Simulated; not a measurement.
# Band structures of MoTe₂ and WTe₂

MoTe₂ and WTe₂ in single layers of one structure, both computed with PBE. They differ in one element alone, Mo and W, which stand in one column of the periodic table. Each panel has its zero at its own valence-band top.

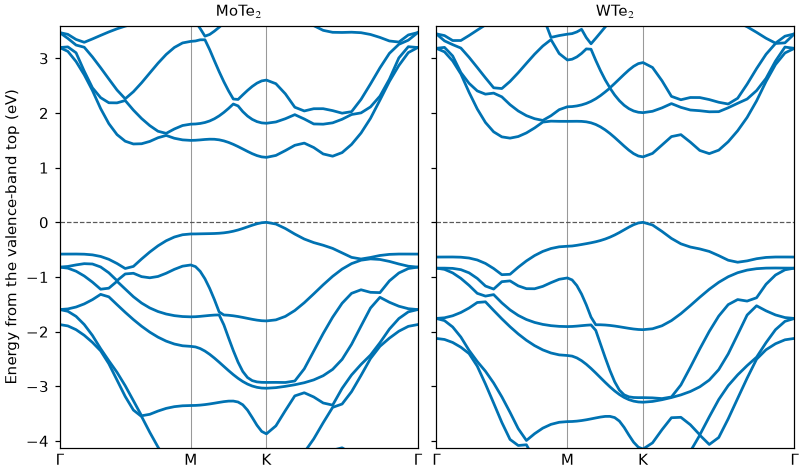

| compound | a (Å) | gap on the path (eV) | kind | valence top | conduction bottom |
| --- | --- | --- | --- | --- | --- |
| MoTe₂ | 3.50 | 1.19 | direct | K | K |
| WTe₂ | 3.51 | 1.20 | direct | K | K |

From MoTe₂ to WTe₂ the gap rises, from 1.19 to 1.20 eV. Both gaps are direct on this path. Spin–orbit coupling is left out, which matters most for the heaviest of them.

Run times and hardware (SCF, bands and DOS, PBE-D3(BJ), 3 atoms, k-mesh 18×18×1, cutoff 420 eV), on shared hosts:

| formula | hardware | wall time |
| --- | --- | --- |
| Te2Mo | 2 threads of Arm Neoverse V1 | 24 s |
| Te2W | 2 threads of AMD EPYC 9R14 (Zen 4) | 12 s |
